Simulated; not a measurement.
```xyz
9

C    -1.2860    0.6182    2.0064
Al   -0.9626   -2.2713    2.0239
N     0.2055   -3.4068    1.2992
O    -0.6852   -0.6128    1.6882
H    -2.1752    0.5056    2.6407
H    -1.5896    1.1367    1.0898
H    -0.5728    1.2592    2.5369
H     0.1823   -4.4101    1.4012
H     0.9874   -3.1205    0.7251
```

Geometry: B3LYP-D3(BJ)/6-311G**.

Theory: isolated molecule in a Gaussian basis; Kohn-Sham density functional theory, functional PBE0.

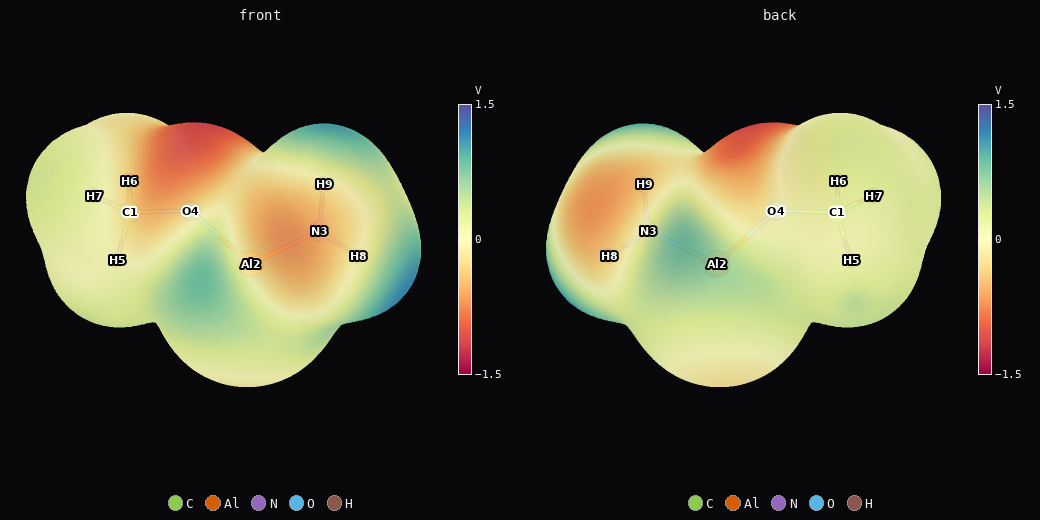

CH5AlNO (doublet). The electrostatic potential painted on the density surface at 0.001 e/bohr³, seen from the front and from behind; the colour scale runs from red (negative) to blue (positive).

**Where is the surface potential most negative and most positive?**

The most negative region (about −1.1 V) lies over O4, the most positive (about +1.1 V) over H8. O4 is a likely acceptor of a hydrogen bond.

**What dipole moment does the calculation give?**

Its dipole moment is 0.47 D.

The run behind this (9 atoms in its input) took 6.6 s of wall time on 2 threads of Arm Neoverse V2. Command: `dft run input.yaml --threads 2 --pin off --max-ram 4350MiB --events-out events.jsonl --progress --plain --runs-dir runs`. The host was shared, so the time is rough. The program was a development build.
